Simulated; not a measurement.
# BAs (F-43m) under uniaxial strain along [001]

Aim: how do the optical modes of BAs (F-43m) shift and split under this strain?

Calculated with an electronic-structure code; DFT LDA, scalar-relativistic, plane waves, PAW; PAW set soft_1.

### Step 1. Starting point

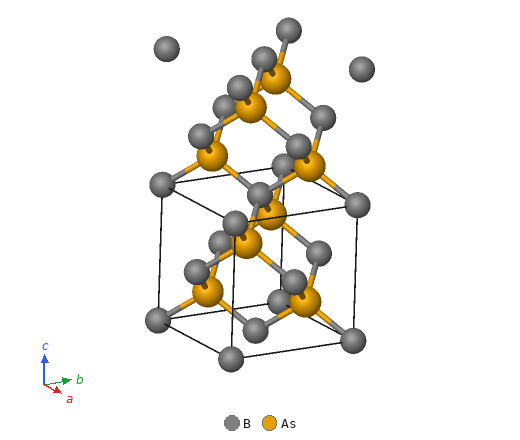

Start, viewed slightly off an axis; boron grey, arsenic orange. 1×1×2 cells are drawn. This picture shows the conventional cell, with its axes. Bonds to atoms that aren't drawn are left out. Some periodic images of atoms are drawn too.

As a file:

```cif
data_structure
_symmetry_space_group_name_H-M 'F-43m'
_symmetry_Int_Tables_number 216
_cell_length_a 4.7770
_cell_length_b 4.7770
_cell_length_c 4.7770
_cell_angle_alpha 90.000
_cell_angle_beta 90.000
_cell_angle_gamma 90.000
_cell_volume 109.01
loop_
_atom_site_label
_atom_site_type_symbol
_atom_site_symmetry_multiplicity
_atom_site_Wyckoff_symbol
_atom_site_fract_x
_atom_site_fract_y
_atom_site_fract_z
_atom_site_occupancy
B1 B 4 a 0.00000 0.00000 0.00000 1
As1 As 4 c 0.25000 0.25000 0.25000 1
```

### Step 2. Bringing the structure to rest

The cell and atoms are relaxed, since residual forces and stress would shift the frequencies.

The input, input.yaml:

```yaml
crystal:
  lattice:
    - [0.0, 2.3885, 2.3885]
    - [2.3885, 0.0, 2.3885]
    - [2.3885, 2.3885, 0.0]
  atoms:
    - { symbol: B, position: [0.0, 0.0, 0.0] }
    - { symbol: As, position: [0.75, 0.75, 0.75] }
kpoints:
  mp_grid: { grid: [10, 10, 10] }
hamiltonian:
  xc: lda
  pseudopotentials: { kind: paw, paw: { folder: soft_1 }, xc_functional: pbe }
scf:
  occupations: { method: gaussian, width: 0.02 }
output:
  forces: true
  stress: true
  eigenvalues: true
  write_density: true
  write_potential: true
  elf: true
  volumetric_format: npy
relax:
  adjacent_minimum: "off"
  f_tol: 0.005
  max_steps: 80
  cell: { stress_tol: 0.05 }
```

Run with:

```bash
> dft run input.yaml --threads 4 --pin off --max-ram 10240MiB --backend cpu --events-out ev --progress --plain --runs-dir out
```

Numbers of over 12 decimals in the logs are rounded to 6 here.

The log of the run:

```text
Engine: dft, aarch64-unknown-linux-gnu
Pseudopotentials: kind: paw
Pseudopotential: B, paw, valence charge 3, recommended cutoff 420 eV (normal), soft_1/B.paw
Pseudopotential: As, paw, valence charge 15, recommended cutoff 420 eV (normal), soft_1/As.paw
Functional definition: SPW92
  exchange = slater_x
  correlation = pw_c
Crystal: 2 atoms, lattice volume = 27.252 Å³
Basis set: ecut = 420 eV, 531 PW (Γ)
Bands: 13, of which v1, the nominal top of the filled ones, is band 9 counted from 1 (8 counted from 0)
Symmetry: 24 space group operations
Space group: F-43m (ITA 216), of the structure as read, at distance tolerance 3.0e-5 Å
k-points: 47 of 1000 (time reversal used)
Non-local potential: B, projectors of the file, l = 0: 2, l = 1: 2, l = 2: 1
Non-local potential: As, projectors of the file, l = 0: 2, l = 1: 2, l = 2: 3, l = 3: 1
PAW form: soft (Blöchl's): semilocal exchange-correlation on the pseudo side does not see the compensation charge
PAW frozen core: B, regenerated for the run's functional, and the local potential with it (the file was generated under x = pbe(κ = 0.804, μ = 0.219515), c = pbe(β = 0.066725))
PAW frozen core: As, regenerated for the run's functional, and the local potential with it (the file was generated under x = pbe(κ = 0.804, μ = 0.219515), c = pbe(β = 0.066725))
PAW one-centre angular grid: B, 110 points (default); XC on 64 Gauss nodes
PAW one-centre angular grid: As, 590 points (default); XC on 64 Gauss nodes
Initial density: superposition of atomic densities (chi_scale 0.1, normalization cell, long waves kept (reshape's long-wave potential 0.00 eV rms))
Initial wavefunctions: pseudopotential atomic-orbital guess
Functional: x = slater, c = lda
SCF iter   1: F=—  HF=-4924.176126 eV  |F-HF|=—  |Δ(HF+E_count)|=         —  Δρ=7.48e-2  dr2=1.97e0  ethr=3.10e-3  ⟨swp⟩=5.7  Hψ=3445  notcnv=0
preconditioner: auto → none  [insulator: Δε(μ)=1.776 eV  Ē_g=12.423 eV  σ=0.020 eV  W_gap=1.00  n_scr=8 (ndim 8)  ℏωp=20.1 eV  f_vac=0.000  D(μ)=0.00/eV (n_scr^D=0)  ε∞_Penn≈3.6]
SCF iter   2: F=—  HF=-4923.572551 eV  |F-HF|=—  |Δ(HF+E_count)|=   6.04e-1  Δρ=2.49e-2  dr2=1.50e-1  ethr=3.10e-3  ⟨swp⟩=2.9  Hψ=1397  notcnv=0
SCF iter   3: F=—  HF=-4923.530083 eV  |F-HF|=—  |Δ(HF+E_count)|=   4.25e-2  Δρ=1.01e-2  dr2=1.90e-2  ethr=8.34e-4  ⟨swp⟩=2.1  Hψ=966  notcnv=0
SCF iter   4: F=—  HF=-4923.526539 eV  |F-HF|=—  |Δ(HF+E_count)|=   3.54e-3  Δρ=4.29e-3  dr2=3.90e-3  ethr=1.06e-4  ⟨swp⟩=2.7  Hψ=1172  notcnv=0
SCF iter   5: F=—  HF=-4923.525286 eV  |F-HF|=—  |Δ(HF+E_count)|=   1.25e-3  Δρ=1.03e-3  dr2=1.92e-4  ethr=2.17e-5  ⟨swp⟩=2.9  Hψ=1196  notcnv=0
SCF iter   6: F=—  HF=-4923.525253 eV  |F-HF|=—  |Δ(HF+E_count)|=   3.30e-5  Δρ=1.26e-4  dr2=2.39e-6  ethr=1.07e-6  ⟨swp⟩=2.2  Hψ=1041  notcnv=0
SCF iter   7: F=—  HF=-4923.525253 eV  |F-HF|=—  |Δ(HF+E_count)|=   6.84e-7  Δρ=6.70e-6  dr2=7.11e-9  ethr=5.56e-10  ⟨swp⟩=6.5  Hψ=3802  notcnv=0
SCF iter   8: F=-4923.525253 eV  HF=-4923.525253 eV  |F-HF|=5.46e-12  |Δ(HF+E_count)|=   1.28e-9  Δρ=3.28e-7  dr2=1.41e-11  ethr=3.95e-11  ⟨swp⟩=5.0  Hψ=2958  notcnv=0
SCF 1 converged in 8 iterations: F = -4923.525253 eV  dr2 = 1.41e-11
  greatest PAW one-centre occupation: 0.999 electrons in one spin orbital (limit 2), on the As atom at site 1 (counted from 0), in its partial waves of l = 2
relax step   1: F+E_penalty+E_count = -4923.52525330 eV  Δ(F+E_penalty+E_count) = +0.000e0 eV  max|allowed force component| = 2.145e-16 eV/Å  Δτ_max = 0.0000 Å  P = -3.962 GPa  Ω = 27.252 Å³  (8 SCF iters, accepted)
Crystal: 2 atoms, lattice volume = 26.690 Å³
Initial density: handed on by an earlier stage of this run
Initial wavefunctions: those handed on with the density
iter 1 solved again at ethr=2.43e-5 eV; its pass at ethr=3.10e-3 eV (dr2=4.38e-3 eV) is discarded
SCF iter   1: F=—  HF=-4923.536066 eV  |F-HF|=—  |Δ(HF+E_count)|=         —  Δρ=3.34e-3  dr2=4.41e-3  ethr=2.43e-5  ⟨swp⟩=1.1  Hψ=4139  notcnv=0
preconditioner: auto → none  [insulator: Δε(μ)=1.138 eV  Ē_g=12.506 eV  σ=0.020 eV  W_gap=1.00  n_scr=8 (ndim 8)  ℏωp=20.3 eV  f_vac=0.000  D(μ)=0.00/eV (n_scr^D=0)  ε∞_Penn≈3.6]
SCF iter   2: F=—  HF=-4923.534630 eV  |F-HF|=—  |Δ(HF+E_count)|=   1.44e-3  Δρ=7.97e-4  dr2=2.13e-4  ethr=2.43e-5  ⟨swp⟩=2.4  Hψ=975  notcnv=0
SCF iter   3: F=—  HF=-4923.534560 eV  |F-HF|=—  |Δ(HF+E_count)|=   6.99e-5  Δρ=2.69e-4  dr2=2.15e-5  ethr=1.18e-6  ⟨swp⟩=2.5  Hψ=924  notcnv=0
SCF iter   4: F=—  HF=-4923.534555 eV  |F-HF|=—  |Δ(HF+E_count)|=   5.17e-6  Δρ=7.99e-5  dr2=1.98e-6  ethr=1.20e-7  ⟨swp⟩=2.1  Hψ=1032  notcnv=0
SCF iter   5: F=-4923.534555 eV  HF=-4923.534555 eV  |F-HF|=2.07e-8  |Δ(HF+E_count)|=   5.17e-7  Δρ=1.75e-5  dr2=5.19e-8  ethr=1.11e-9  ⟨swp⟩=8.9  Hψ=4273  notcnv=0
SCF 2 converged in 5 iterations: F = -4923.534555 eV  dr2 = 5.19e-8
  Residual-converged pass: ⟨swp⟩=1.1  Hψ=803  notcnv=0  max |occ|·‖R‖ = 7.0e-9 eV (tolerance 1.0e-8 eV)  dr2=5.19e-8  dr2_onsite=2.27e-8  max |Δocc| = 0.0e0
relax step   2: F+E_penalty+E_count = -4923.53455472 eV  Δ(F+E_penalty+E_count) = -9.301e-3 eV  max|allowed force component| = 1.064e-16 eV/Å  Δτ_max = 0.0000 Å  P = -1.101 GPa  Ω = 26.690 Å³  energy of the carried Pulay correction = +3.259e-4 eV  (5 SCF iters, dr2 threshold 2.00e-7 eV, accepted)
Crystal: 2 atoms, lattice volume = 26.480 Å³
iter 1 solved again at ethr=3.66e-6 eV; its pass at ethr=3.10e-3 eV (dr2=6.58e-4 eV) is discarded
SCF iter   1: F=—  HF=-4923.535598 eV  |F-HF|=—  |Δ(HF+E_count)|=         —  Δρ=1.29e-3  dr2=6.54e-4  ethr=3.66e-6  ⟨swp⟩=1.4  Hψ=3810  notcnv=0
preconditioner: auto → none  [insulator: Δε(μ)=1.115 eV  Ē_g=12.570 eV  σ=0.020 eV  W_gap=1.00  n_scr=8 (ndim 8)  ℏωp=20.4 eV  f_vac=0.000  D(μ)=0.00/eV (n_scr^D=0)  ε∞_Penn≈3.6]
SCF iter   2: F=—  HF=-4923.535382 eV  |F-HF|=—  |Δ(HF+E_count)|=   2.16e-4  Δρ=3.02e-4  dr2=2.97e-5  ethr=3.63e-6  ⟨swp⟩=2.0  Hψ=948  notcnv=0
SCF iter   3: F=—  HF=-4923.535373 eV  |F-HF|=—  |Δ(HF+E_count)|=   9.30e-6  Δρ=1.05e-4  dr2=3.17e-6  ethr=1.65e-7  ⟨swp⟩=2.4  Hψ=914  notcnv=0
SCF iter   4: F=—  HF=-4923.535373 eV  |F-HF|=—  |Δ(HF+E_count)|=   6.37e-7  Δρ=3.35e-5  dr2=3.53e-7  ethr=1.76e-8  ⟨swp⟩=2.1  Hψ=1035  notcnv=0
SCF iter   5: F=-4923.535372 eV  HF=-4923.535372 eV  |F-HF|=3.07e-9  |Δ(HF+E_count)|=   9.86e-8  Δρ=7.51e-6  dr2=1.04e-8  ethr=1.11e-9  ⟨swp⟩=8.4  Hψ=4006  notcnv=0
SCF 3 converged in 5 iterations: F = -4923.535372 eV  dr2 = 1.04e-8
relax step   3: F+E_penalty+E_count = -4923.53537246 eV  Δ(F+E_penalty+E_count) = -8.177e-4 eV  max|allowed force component| = 6.650e-17 eV/Å  Δτ_max = 0.0000 Å  P = +0.050 GPa  Ω = 26.480 Å³  energy of the carried Pulay correction = +4.495e-4 eV  (5 SCF iters, dr2 threshold 2.00e-7 eV, accepted)
Initial wavefunctions: pseudopotential atomic-orbital guess (no wavefunctions were taken with the density)
iter 1 solved again at ethr=4.95e-8 eV; its pass at ethr=3.10e-3 eV (dr2=8.91e-6 eV) is discarded
SCF iter   1: F=—  HF=-4923.534962 eV  |F-HF|=—  |Δ(HF+E_count)|=         —  Δρ=5.10e-5  dr2=1.07e-7  ethr=4.95e-8  ⟨swp⟩=3.0  Hψ=5176  notcnv=0
preconditioner: auto → none  [insulator: Δε(μ)=1.105 eV  Ē_g=12.569 eV  σ=0.020 eV  W_gap=1.00  n_scr=8 (ndim 8)  ℏωp=20.4 eV  f_vac=0.000  D(μ)=0.00/eV (n_scr^D=0)  ε∞_Penn≈3.6]
SCF iter   2: F=—  HF=-4923.534962 eV  |F-HF|=—  |Δ(HF+E_count)|=   2.38e-7  Δρ=2.60e-5  dr2=3.28e-8  ethr=5.93e-10  ⟨swp⟩=2.0  Hψ=934  notcnv=0
SCF iter   3: F=—  HF=-4923.534962 eV  |F-HF|=—  |Δ(HF+E_count)|=   2.05e-8  Δρ=6.26e-6  dr2=3.73e-9  ethr=1.82e-10  ⟨swp⟩=2.6  Hψ=803  notcnv=0
SCF iter   4: F=—  HF=-4923.534962 eV  |F-HF|=—  |Δ(HF+E_count)|=  1.86e-10  Δρ=1.21e-6  dr2=1.17e-10  ethr=2.07e-11  ⟨swp⟩=2.0  Hψ=1026  notcnv=0
SCF iter   5: F=-4923.534962 eV  HF=-4923.534962 eV  |F-HF|=6.37e-12  |Δ(HF+E_count)|=  4.73e-11  Δρ=2.80e-7  dr2=3.33e-12  ethr=1.00e-12  ⟨swp⟩=5.3  Hψ=2288  notcnv=0
SCF 4 converged in 5 iterations: F = -4923.534962 eV  dr2 = 3.33e-12
relax step   4: F+E_penalty+E_count = -4923.53496194 eV  Δ(F+E_penalty+E_count) = +4.105e-4 eV  max|allowed force component| = 6.014e-17 eV/Å  Δτ_max = 0.0000 Å  P = +0.030 GPa  Ω = 26.480 Å³  stress off target by 3.05e-2 GPa  SCF on the basis re-selected at this cell (its energy is not comparable with the rows above)  (5 SCF iters)
basis re-selected at this cell: Δ(F+E_penalty+E_count) = +4.105e-4 eV, ΔP = -0.019 GPa vs the last step (what re-selecting the basis moved, of the pressure what is left beyond the Pulay correction that the steps carried, after the strain that the cell walked since its last selection, with what the two solves' SCF thresholds leave and, on support functions, any second-order correction that the steps lacked; it is no m [...]
SCF converged after 5 iterations
Free energy (F): -4923.534962 eV
Harris-Foulkes:  -4923.534962 eV  (|F-HF|=6.37e-12)
Internal energy: -4923.534962 eV  (E = F + TS)
E sigma→0 (E₀):  -4923.534962 eV
Fermi energy:    11.416130 eV
--- Per-component energies (eV) ---
  E_band       = -217.307685
  E_kinetic    = 148.596173
  E_local      = -1936.323068  (includes V_loc(G=0)·N_el)
  E_nonlocal   = -380.006015
  E_hartree    = 1093.291992
  E_xc         = -103.486033
  E_vxc        = -113.376946  (∫ρ·V_xc dr)
  E_paw        = -2005.330855  (= ΣΔE_a)
  E_vpaw       = -122.781747  (= ΣTr[D̂ρ^β])
  E_aug_tail   = -0.000004  (compensation charges beyond the density's cutoff)
  E_ewald      = -1742.398215
  E_core_change = 2.121063  (= ΣΔE_core)
  E_smearing   = -0.000000  (= −TS)
  E_closure    = 0.000000  (closes the sum)
  Σ components = -4923.534962   (vs F -4923.534962, Δ=0.00e0)
--- Forces (eV/Å), atoms counted from 1 ---
  atom   1  B     -0.00000000     0.00000000     0.00000000
  atom   2  As     0.00000000     0.00000000     0.00000000
  max |Σ_I F_I| component: 1.57e-16 eV/Å
--- Stress (GPa, compression-positive) ---
        0.030480       0.000000       0.000000
        0.000000       0.030480       0.000000
        0.000000       0.000000       0.030480
  P = ⅓ Tr σ = 0.0305 GPa (0.305 kbar)
--- Band table (eV; the first three rows and the last of 47) ---
  k-point 0: bands = [... 5 lower, -4.7887, 10.8638, 10.8638, 10.8638, 14.1535, 14.1535, 14.1535, 15.8767]
  k-point 1: bands = [... 5 lower, -4.6210, 9.4565, 10.5528, 10.5528, 14.3424, 14.5618, 14.5618, 16.6913]
  k-point 2: bands = [... 5 lower, -4.1257, 7.0528, 9.9637, 9.9637, 14.1777, 15.2925, 15.2925, 18.2135]
  k-point 46: bands = [... 5 lower, -0.3715, 2.7436, 5.3306, 5.5883, 15.3778, 15.7239, 18.8422, 18.8445]
--- Relaxed structure (3 steps of the walk, 3 accepted, 1 SCFs on fresh bases) ---
  F+E_penalty+E_count = -4923.53496194 eV   max|allowed force component| = 6.014e-17 eV/Å   (the final SCF, on the basis selected at the relaxed cell)
  cell:  # Å, volume = 26.4799 Å³
    - [0, 2.365713, 2.365713]
    - [2.365713, 0, 2.365713]
    - [2.365713, 2.365713, 0]
  atoms:
    - { symbol: B, position: [0, 0, 0] }
    - { symbol: As, position: [0.750000, 0.750000, 0.750000] }
```

Run time: 2.3 s. Hardware: 4 threads of Arm Neoverse V2, shared host; peak memory 0.32 GiB.

Relaxation path:

```
step  energy less that of the first step (eV)  largest force component (eV/Å)  pressure (GPa)  volume (Å³)
   1                                   0.0000                          0.0000           -3.96        27.25
   2                                  -0.0093                          0.0000           -1.10        26.69
   3                                  -0.0101                          0.0000            0.05        26.48
  4*                                  -0.0097                          0.0000            0.03        26.48
```

Relaxation steps marked * repeat the geometry before them on a plane-wave basis chosen anew for their cell, so energy and pressure can jump there.

The run keeps the 24 symmetry operations that it works with, so distortions that break them were not tested.

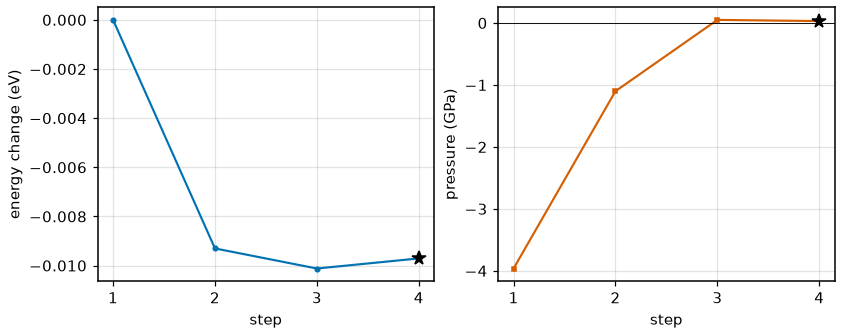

Energy and pressure along the relaxation. Stars mark steps on a basis chosen anew.

```
conventional cell, symmetrised  before  after  change
                         a (Å)   4.777  4.731  -1.0 %
                         b (Å)   4.777  4.731  -1.0 %
                         c (Å)   4.777  4.731  -1.0 %
              volume (Å³/atom)   13.63  13.24  -2.8 %
```

The relaxed structure:

```xyz
2
Lattice="0.0000 2.3657 2.3657 2.3657 0.0000 2.3657 2.3657 2.3657 0.0000" Properties=species:S:1:pos:R:3 pbc="T T T"
B     0.0000    0.0000    0.0000
As    3.5486    3.5486    3.5486
```

This step gave:

* pressure: 0.03048 GPa
* gap on the k-mesh: 1.105 eV
* volume per atom: 13.24 Å³

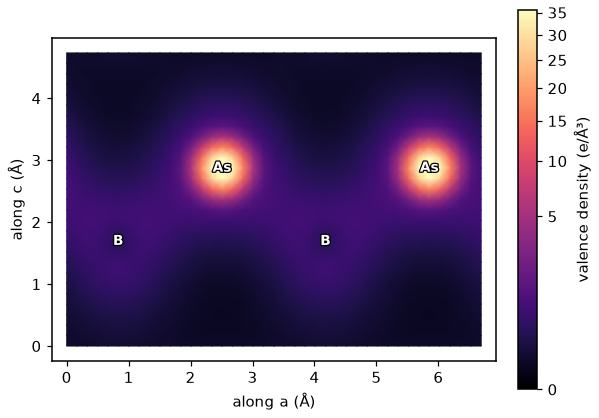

Valence density in the ac plane of a cell with a along [110], b along [-110] and c along [001] of the cube at fractional y = 0.000, with atoms of B and As within 0.2 Å of it. It is the smooth field of the valence electrons, not physical close to the nuclei. The map starts off the cell's origin, so that atoms lie inside it. The colour scale is stretched toward low values.

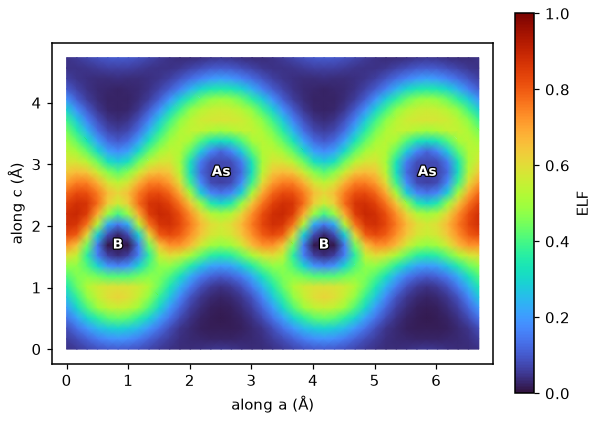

ELF in the ac plane of a cell with a along [110], b along [-110] and c along [001] of the cube at fractional y = 0.000, with atoms of B and As within 0.2 Å of it. It is the smooth field of the valence electrons, not physical close to the nuclei. The map starts off the cell's origin, so that atoms lie inside it.

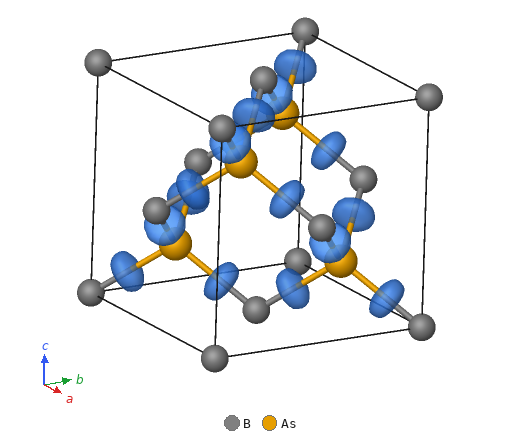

Surface of ELF = 0.81. Bonds to atoms that aren't drawn are left out.

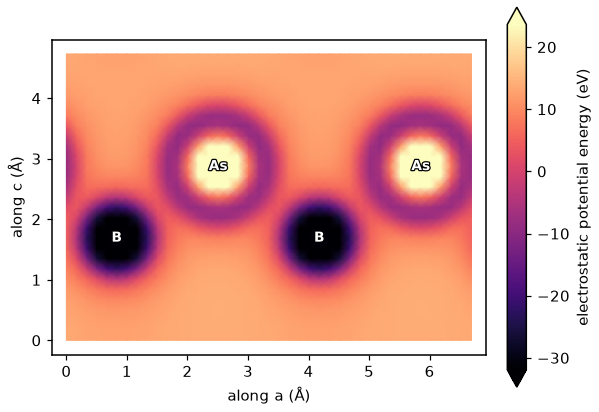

Electrostatic potential energy in the ac plane of a cell with a along [110], b along [-110] and c along [001] of the cube at fractional y = 0.000, with atoms of B and As within 0.2 Å of it. With pseudopotentials it is smooth inside the atoms' cores, unlike the true potential. The map starts off the cell's origin, so that atoms lie inside it.

In this step the volume went from 13.63 to 13.24 Å³/atom.

### Step 3. Tight relaxation

Phonons need small forces and stress, so the relaxation is finished with tight tolerances on 12×12×12 k points.

The input, input.yaml:

```yaml
crystal:
  lattice:
    - [0.0, 2.3657126972, 2.3657126972]
    - [2.3657126972, 0.0, 2.3657126972]
    - [2.3657126972, 2.3657126972, 0.0]
  atoms:
    - { symbol: B, position: [0.0, 0.0, 0.0] }
    - { symbol: As, position: [0.75, 0.75, 0.75] }
kpoints:
  mp_grid: { grid: [12, 12, 12] }
hamiltonian:
  xc: lda
  pseudopotentials: { kind: paw, paw: { folder: soft_1 }, xc_functional: pbe }
scf:
  occupations: { method: fixed }
output:
  forces: true
  stress: true
  eigenvalues: true
relax:
  adjacent_minimum: "off"
  f_tol: 0.001
  max_steps: 60
  cell: { stress_tol: 0.01 }
```

The log of the run:

```text
[...]
Crystal: 2 atoms, lattice volume = 26.480 Å³
Basis set: ecut = 420 eV, 531 PW (Γ)
Bands: 13, of which v1, the nominal top of the filled ones, is band 9 counted from 1 (8 counted from 0)
Symmetry: 24 space group operations
[...]
k-points: 72 of 1728 (time reversal used)
[...]
k-point 71: bands = [... 5 lower, -0.3559, 2.8085, 5.1897, 5.4934, 16.0706, 16.8735, 17.6338, 18.0903]
--- Relaxed structure (2 steps of the walk, 2 accepted, 1 SCFs on fresh bases) ---
[...]
cell:  # Å, volume = 26.4839 Å³
    - [0, 2.365831, 2.365831]
    - [2.365831, 0, 2.365831]
    - [2.365831, 2.365831, 0]
  atoms:
    - { symbol: B, position: [0, 0, 0] }
    - { symbol: As, position: [0.75, 0.75, 0.75] }
[key lines of the parts left out:]
SCF converged after 5 iterations
Free energy (F): -4923.535284 eV
Fermi energy:    10.861210 eV
P = ⅓ Tr σ = 0.0091 GPa (0.091 kbar)
```

Run time: 2.1 s. Hardware: 4 threads; peak memory 0.32 GiB.

Little changed from the start: no atom moved by 0.005 Å and no cell edge by 0.1 %.

Numbers from this step:

```
pressure          : 0.009107 GPa
gap on the k-mesh : 1.111 eV
```

The forces vanish by symmetry and the pressure is 0.009 GPa, within the tolerances set. The cell now holds 13.24 Å³/atom.

(Continued in part 2 of 3.)

[Logs are printed without paths, hosts, clocks, repeated set-up lines and the standing remarks that a program may print on its own settings, such as how far it seeks lower states.]

[Hosts, paths, dates, database ids (printed as entryN), source tags and the programs' standing remarks are cut or masked in the printed files.]
